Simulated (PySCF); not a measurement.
## Electronic structure of C₂H₉N₂OSi (doublet) in real space

Input file:

```
{"job": {"kind": "epr"}, "charge": 0, "multiplicity": 2}
C     -0.601742     0.057938     0.346866
N      0.629171    -0.658805     0.191883
Si     2.103144     0.104420    -0.356074
C     -1.686618    -0.377235    -0.634293
O     -1.138142    -0.120733     1.639975
N     -0.265251     1.442343     0.134193
H      0.540233    -1.667790     0.175138
H      3.062042    -1.043074    -0.451985
H      2.013528     0.743838    -1.704022
H      2.663211     1.091037     0.613018
H     -1.364649    -0.193737    -1.667995
H     -1.874911    -1.452861    -0.499198
H     -2.625399     0.160042    -0.436487
H     -0.380439    -0.099760     2.238592
H     -1.086222     1.988140     0.424773
```

Launched as:

```sh
OMP_NUM_THREADS=1 python cluster_run.py task.json out
```

Geometry: PBE0-D3(BJ)/def2-SVP.

Level of theory: UKS B3LYP, IGLO-III on C N O Si, pcH-1 on H, non-relativistic, mean-field spin-orbit, GIAO (PySCF 2.14.0, density-fitted response routines).

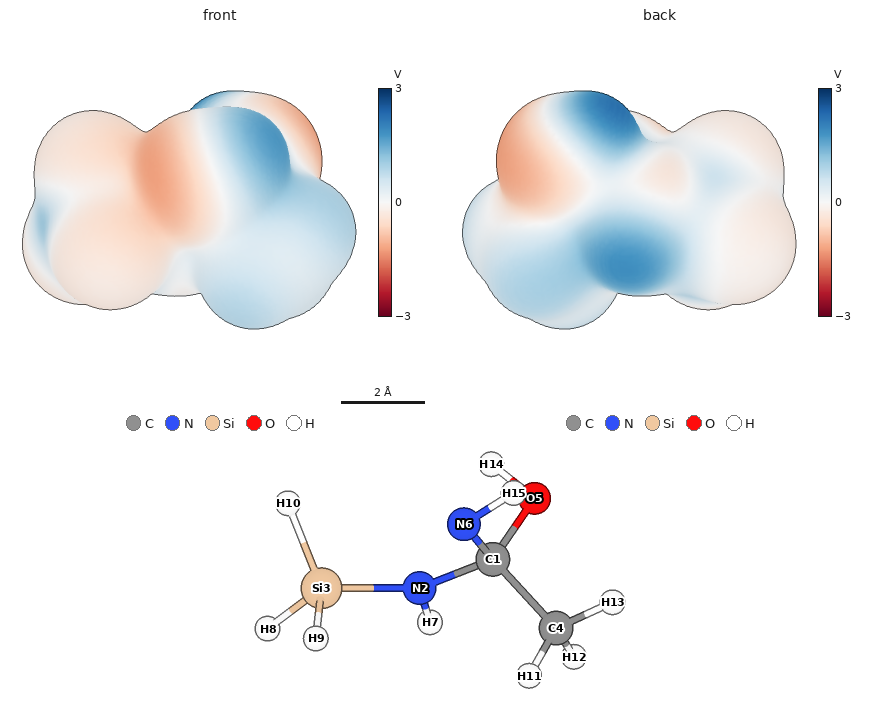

Figure 1. The molecular electrostatic potential painted on the density surface at 0.002 e/bohr³, seen from the front and from behind; the colour scale runs from red (negative) to blue (positive). The bare structure is drawn below in the same view.

Q: Describe the electrostatic potential map.

A: The most negative region (about −1.2 V) lies over O5 and N6, the most positive (about +2.1 V) over H14.

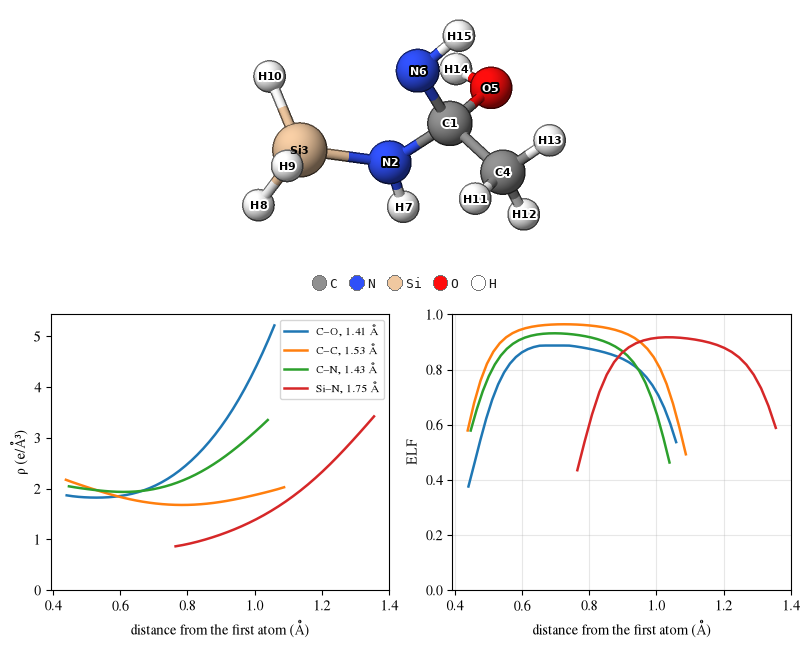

Figure 2. Total electron density and ELF along straight lines between neighbouring atoms. The curves leave out the atomic cores. The structure is drawn too.

Q: What can be read from the curves?

A: C–O (1.41 Å): ρ at the midpoint is about 2.1 e/Å³, with its minimum of 1.8 e/Å³ about 0.5 Å from C; the ELF peaks at about 0.90 between the atoms (a shared but strongly polarised pair).
C–C (1.53 Å): ρ is about 1.7 e/Å³ halfway; the ELF peaks at about 0.95 between the atoms (a shared electron pair).
C–N (1.43 Å): ρ is about 2 e/Å³ halfway; the ELF peaks at about 0.95 between the atoms: a shared electron pair.
Si–N (1.75 Å): ρ is about 1 e/Å³ halfway; the ELF peaks at about 0.90 between the atoms: a shared but strongly polarised pair.

The PySCF run behind this (15 atoms in its input) took 1.8 min of wall time on one thread of Arm Neoverse V1, with a peak memory of 1 GiB. The host was shared with other jobs, which can slow a run.
